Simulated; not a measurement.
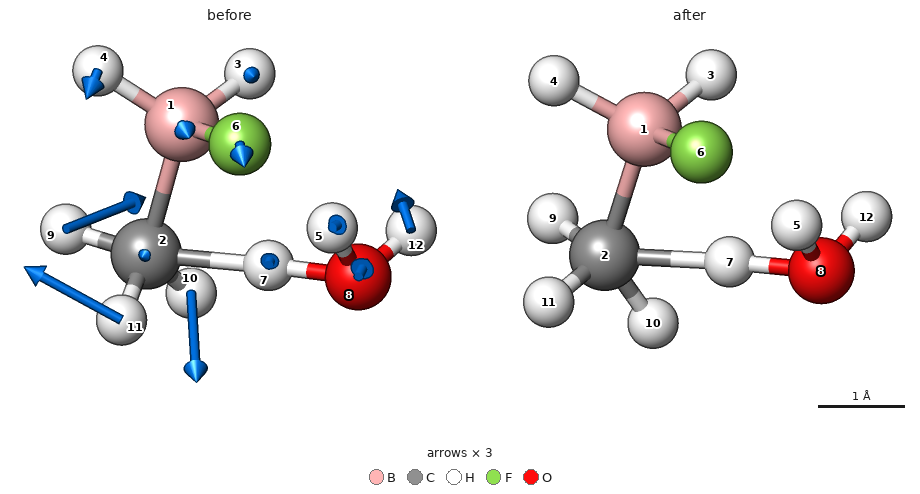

The structure of CH8BFO before (left) and after (right) a constrained relaxation, at one scale. The blue arrows give the displacements, magnified 3 times.

The picture is a ball-and-stick view, seen at a tilt.

The reaction that was planned forms B1–F6, H5–O8, C2–H7 and breaks B1–C2, H5–F6, H7–O8 (atoms numbered from 1 in input order).

Computed with an electronic-structure code, RKS PBE0-D4/def2-SVP. (held fixed: the distance between atoms 1 (B) and 6 (F), the distance between atoms 5 (H) and 8 (O), the distance between atoms 2 (C) and 7 (H), the distance between atoms 1 (B) and 2 (C), the distance between atoms 5 (H) and 6 (F), the distance between atoms 7 (H) and 8 (O), counting from 1; force threshold 0.04 eV/Å; at most 150 steps)

**What changed between the two?**

Over 6 geometry steps the energy falls by 3.80 kcal/mol. Largest force component left free by the constraints: 0.64 eV/Å at the start, 0.039 eV/Å at the end. The atom that moves furthest after the best rigid fit is H10 (0.49 Å). By element the largest moves are H 0.49 Å, O 0.15 Å, F 0.13 Å, B 0.11 Å, C 0.04 Å. Among the contacts that change: B1–H4 1.186 → 1.216 Å, B1–H3 1.205 → 1.234 Å, C2–H10 1.103 → 1.115 Å, C2–H11 1.093 → 1.100 Å. Among the angles between lasting bonds that change: B1–C2–H10 124.3° → 133.4°, B1–C2–H11 114.9° → 108.2°, C2–B1–H4 110.2° → 103.8°. Cost: 9.5 s on 4 threads of Arm Neoverse V2 (shared host).
